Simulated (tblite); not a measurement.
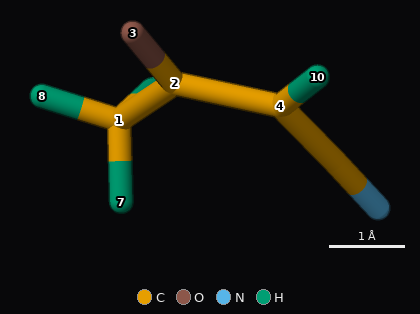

*The structure as given in the input (stick view, seen at a tilt; atoms are numbered from 1 in the order of the input).*

Bond lengths as drawn: C–C 1.41 to 1.52 Å, C–H 1.08 to 1.10 Å, C–N 1.16 Å and C–O 1.23 Å.

# C4H4NO: geometry relaxation

C4H4NO, multiplicity 2, computed with GFN2-xTB geometry optimisation, gas phase (tblite 0.8.0).

It belongs to a series of runs on one base structure; here: H removed from sp3 C.

## The input
```
{"job": {"kind": "relax", "xc": "GFN2-xTB", "basis": "xTB"}, "charge": 0, "multiplicity": 2}
C      1.222700    -0.458300    -0.146800
C      0.380900     0.736000     0.259800
O      0.905800     1.776500     0.661100
C     -1.082000     0.647900     0.203200
C     -1.761200    -0.517900    -0.210800
N     -2.314600    -1.473300    -0.576400
H      1.022900    -0.697100    -1.197700
H      2.281400    -0.205500    -0.035000
H      0.998600    -1.315200     0.497700
H     -1.645500     1.511500     0.522400
```

The first line tells a small driver script what to run in tblite; the rest is the geometry in Å.

Launched with:
```bash
OMP_NUM_THREADS=1 python <driver script> task.json out
```

## Output
```
step      E/eV     max force
  0    -475.46560    1.523
  1    -475.50482    0.800
  2    -475.51731    0.582
  3    -475.52493    0.669
  4    -475.52986    0.318
  5    -475.53228    0.137
  6    -475.53414    0.125
  7    -475.53590    0.129
  8    -475.53665    0.070
  9    -475.53722    0.072
 10    -475.53784    0.085
 11    -475.53853    0.114
 12    -475.53913    0.096
 13    -475.53966    0.064
 14    -475.54019    0.089
 15    -475.54063    0.084
 16    -475.54091    0.055
 17    -475.54109    0.041
 18    -475.54131    0.074
 19    -475.54168    0.103
 20    -475.54216    0.109
 21    -475.54253    0.071
 22    -475.54273    0.044
 23    -475.54285    0.041
 24    -475.54300    0.056
 25    -475.54316    0.054
 26    -475.54323    0.027
 27    -475.54325    0.009
```

## Trajectory as extended XYZ (Å, eV, eV/Å), 10 of the 28 frames kept, from step=0 to step=27
```
10
Properties=species:S:1:pos:R:3:forces:R:3 step=0 energy=-475.46560
C     1.2227   -0.4583   -0.1468   -0.1940   0.1920   0.0010
C     0.3809    0.7360    0.2598    0.2880   0.6540   0.3700
O     0.9058    1.7765    0.6611   -0.4850  -0.7140  -0.3100
C    -1.0820    0.6479    0.2032   -0.0030  -1.4430  -0.4860
C    -1.7612   -0.5179   -0.2108    0.2900   0.5750   0.1350
N    -2.3146   -1.4733   -0.5764    0.4840   0.7940   0.3290
H     1.0229   -0.6971   -1.1977   -0.0250  -0.1300   0.3140
H     2.2814   -0.2055   -0.0350   -0.2450   0.0060  -0.0160
H     0.9986   -1.3152    0.4977   -0.0670   0.1300  -0.3020
H    -1.6455    1.5115    0.5224   -0.0430  -0.0660  -0.0330
10
Properties=species:S:1:pos:R:3:forces:R:3 step=3 energy=-475.52493
C     1.2152   -0.4488   -0.1451    0.0030  -0.0490  -0.0110
C     0.3826    0.7337    0.2646    0.0620   0.3400   0.1520
O     0.8934    1.7725    0.6577   -0.2300  -0.1980  -0.0860
C    -1.0760    0.6214    0.1960    0.3090   0.1290   0.0900
C    -1.7501   -0.5004   -0.2081    0.3880   0.5170   0.1590
N    -2.2995   -1.4482   -0.5654   -0.3280  -0.5510  -0.1920
H     1.0198   -0.7040   -1.1845   -0.0900  -0.0830   0.0210
H     2.2700   -0.2047   -0.0358   -0.0330   0.0600   0.0070
H     0.9934   -1.3095    0.4832   -0.1120  -0.0260  -0.0770
H    -1.6399    1.4927    0.5149    0.0320  -0.1410  -0.0640
10
Properties=species:S:1:pos:R:3:forces:R:3 step=6 energy=-475.53414
C     1.2136   -0.4486   -0.1452    0.0060   0.0100   0.0050
C     0.3856    0.7379    0.2684    0.0670   0.0510   0.0250
O     0.8871    1.7771    0.6586    0.0100   0.0570   0.0190
C    -1.0635    0.6201    0.1985   -0.0220   0.0410   0.0390
C    -1.7412   -0.4973   -0.2096    0.1240   0.0160  -0.0100
N    -2.2995   -1.4471   -0.5638   -0.0540  -0.0800  -0.0230
H     1.0131   -0.7098   -1.1820   -0.0700  -0.0260  -0.0020
H     2.2669   -0.2012   -0.0356   -0.0040   0.0060  -0.0050
H     0.9851   -1.3110    0.4773   -0.0810  -0.0180  -0.0170
H    -1.6384    1.4844    0.5109    0.0240  -0.0580  -0.0300
10
Properties=species:S:1:pos:R:3:forces:R:3 step=9 energy=-475.53722
C     1.2119   -0.4472   -0.1449   -0.0220   0.0280   0.0100
C     0.3926    0.7451    0.2732   -0.0240   0.0040   0.0030
O     0.8869    1.7882    0.6619    0.0520  -0.0270  -0.0110
C    -1.0558    0.6172    0.2020    0.0010  -0.0100  -0.0050
C    -1.7261   -0.5019   -0.2146    0.0140  -0.0340  -0.0030
N    -2.2994   -1.4462   -0.5621    0.0320  -0.0030  -0.0060
H     1.0007   -0.7152   -1.1797   -0.0210   0.0530   0.0260
H     2.2651   -0.1996   -0.0365    0.0030  -0.0680  -0.0230
H     0.9704   -1.3125    0.4718   -0.0150   0.0550   0.0110
H    -1.6375    1.4768    0.5064   -0.0200   0.0020  -0.0020
10
Properties=species:S:1:pos:R:3:forces:R:3 step=12 energy=-475.53913
C     1.2077   -0.4421   -0.1431   -0.0010  -0.0410  -0.0150
C     0.3946    0.7510    0.2767    0.0240  -0.0120  -0.0060
O     0.8965    1.7908    0.6622   -0.0180   0.0250   0.0080
C    -1.0532    0.6157    0.2039    0.0410  -0.0250  -0.0180
C    -1.7130   -0.5092   -0.2174   -0.0540  -0.0020   0.0130
N    -2.2945   -1.4496   -0.5636    0.0900   0.0320   0.0060
H     0.9885   -0.7082   -1.1750   -0.0210   0.0350  -0.0380
H     2.2649   -0.2114   -0.0412   -0.0010  -0.0260  -0.0050
H     0.9580   -1.3042    0.4720   -0.0130  -0.0040   0.0500
H    -1.6406    1.4720    0.5031   -0.0480   0.0170   0.0060
10
Properties=species:S:1:pos:R:3:forces:R:3 step=15 energy=-475.54063
C     1.2043   -0.4428   -0.1432    0.0010  -0.0090  -0.0010
C     0.3990    0.7547    0.2785    0.0060   0.0130  -0.0010
O     0.9021    1.7942    0.6628   -0.0350   0.0070   0.0030
C    -1.0491    0.6155    0.2042   -0.0340   0.0660   0.0200
C    -1.7071   -0.5111   -0.2158    0.0390   0.0690   0.0280
N    -2.2804   -1.4536   -0.5663    0.0180  -0.0580  -0.0220
H     0.9761   -0.6970   -1.1763   -0.0110  -0.0250  -0.0110
H     2.2649   -0.2261   -0.0462   -0.0050  -0.0020   0.0000
H     0.9469   -1.2975    0.4792   -0.0080  -0.0310  -0.0080
H    -1.6478    1.4684    0.5006    0.0290  -0.0300  -0.0080
10
Properties=species:S:1:pos:R:3:forces:R:3 step=18 energy=-475.54131
C     1.2020   -0.4442   -0.1434   -0.0180   0.0130   0.0040
C     0.4007    0.7573    0.2793   -0.0280  -0.0030  -0.0020
O     0.9003    1.7979    0.6639    0.0170  -0.0060  -0.0010
C    -1.0478    0.6189    0.2054    0.0000  -0.0200  -0.0100
C    -1.7024   -0.5088   -0.2141   -0.0070  -0.0450  -0.0180
N    -2.2680   -1.4561   -0.5675    0.0510   0.0170   0.0090
H     0.9690   -0.6963   -1.1772    0.0040  -0.0190   0.0250
H     2.2637   -0.2319   -0.0483   -0.0110  -0.0060  -0.0020
H     0.9406   -1.2984    0.4799    0.0040   0.0000  -0.0300
H    -1.6492    1.4663    0.4995   -0.0110   0.0680   0.0270
10
Properties=species:S:1:pos:R:3:forces:R:3 step=21 energy=-475.54253
C     1.1938   -0.4441   -0.1429   -0.0140  -0.0080  -0.0080
C     0.3984    0.7628    0.2801    0.0010  -0.0230   0.0060
O     0.9005    1.8019    0.6652    0.0380  -0.0150  -0.0070
C    -1.0507    0.6280    0.2074    0.0250  -0.0430  -0.0140
C    -1.6914   -0.5077   -0.2118   -0.0400  -0.0500  -0.0310
N    -2.2344   -1.4659   -0.5715    0.0440   0.0350   0.0200
H     0.9561   -0.6991   -1.1746    0.0000   0.0090  -0.0020
H     2.2588   -0.2455   -0.0528   -0.0280   0.0300   0.0090
H     0.9297   -1.3009    0.4755   -0.0090   0.0200   0.0090
H    -1.6518    1.4752    0.5029   -0.0160   0.0440   0.0170
10
Properties=species:S:1:pos:R:3:forces:R:3 step=24 energy=-475.54300
C     1.1900   -0.4449   -0.1435   -0.0020  -0.0040  -0.0020
C     0.3976    0.7624    0.2807    0.0030   0.0040  -0.0010
O     0.9047    1.7998    0.6644    0.0060  -0.0170  -0.0040
C    -1.0520    0.6300    0.2077   -0.0180   0.0330   0.0200
C    -1.6902   -0.5076   -0.2123    0.0280   0.0480   0.0070
N    -2.2215   -1.4708   -0.5727   -0.0160  -0.0420  -0.0100
H     0.9525   -0.6983   -1.1750   -0.0070  -0.0040  -0.0150
H     2.2545   -0.2466   -0.0533   -0.0080   0.0290   0.0080
H     0.9258   -1.2999    0.4762   -0.0150  -0.0060   0.0110
H    -1.6525    1.4806    0.5052    0.0290  -0.0410  -0.0140
10
Properties=species:S:1:pos:R:3:forces:R:3 step=27 energy=-475.54325
C     1.1868   -0.4459   -0.1441    0.0000  -0.0010   0.0000
C     0.3974    0.7622    0.2812   -0.0020   0.0010  -0.0070
O     0.9079    1.7982    0.6639    0.0000  -0.0030   0.0020
C    -1.0521    0.6316    0.2093   -0.0020   0.0030   0.0030
C    -1.6876   -0.5062   -0.2137    0.0080   0.0030   0.0010
N    -2.2124   -1.4740   -0.5727   -0.0020   0.0010   0.0000
H     0.9488   -0.6992   -1.1760    0.0010  -0.0010   0.0000
H     2.2505   -0.2438   -0.0527    0.0010   0.0000   0.0000
H     0.9208   -1.2999    0.4765    0.0000  -0.0020   0.0010
H    -1.6511    1.4816    0.5056   -0.0040  -0.0020   0.0000
```

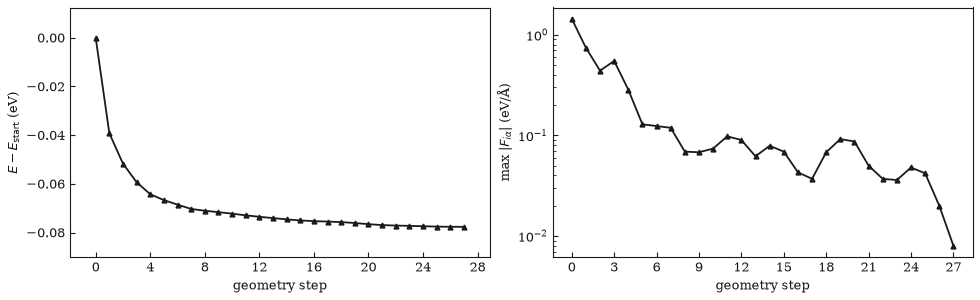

*Progress of the relaxation, step by step (steps are counted from 0).*

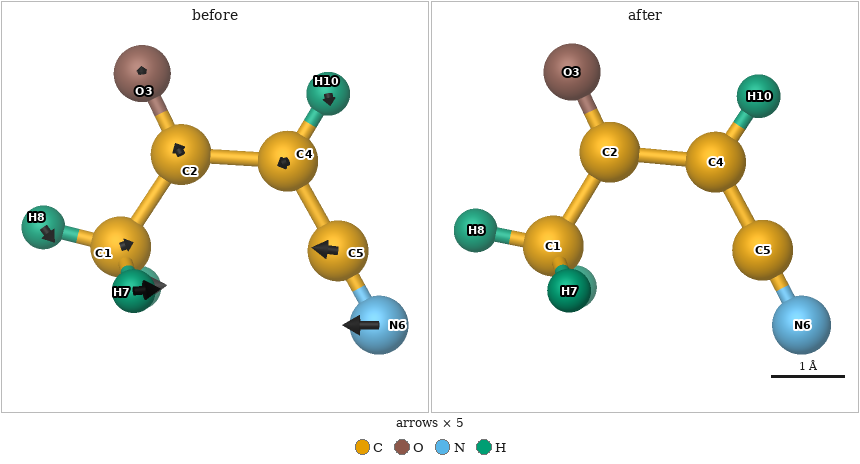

*Before (left) and after (right) the relaxation, at one scale (ball-and-stick view, seen on its broad side). The black arrows give the displacements, magnified 5 times.*

The energy falls by 0.078 eV in 27 geometry steps. The largest force component goes from 1.4 to 0.008 eV/Å. The atom that moves furthest after the best rigid fit is N6 (0.10 Å). Largest moves by element: N 0.10 Å, H 0.08 Å, C 0.07 Å, O 0.02 Å. Among the contacts that change: C4–C5 1.411 → 1.370 Å, C2–O3 1.233 → 1.217 Å, C1–C2 1.517 → 1.505 Å, C2–C4 1.467 → 1.457 Å. Among the angles that change: C1–C2–C4 119.7° → 115.9°, H7–C1–H9 110.9° → 107.7°, C1–C2–O3 121.0° → 123.5°. (Atoms are counted from 1 in the order of the input.)

## Key numbers

| quantity | value |
| --- | --- |
| outcome | converged |
| total energy | −475.5432 eV |
| hardware | 1 CPU thread, shared host |
| peak memory | 0.18 GiB |

Run time: the GFN2-xTB geometry optimisation behind this (10 atoms in its input) needed 0.14 s on one thread of Arm Neoverse N1. The machine was shared with other jobs, which can slow a run.
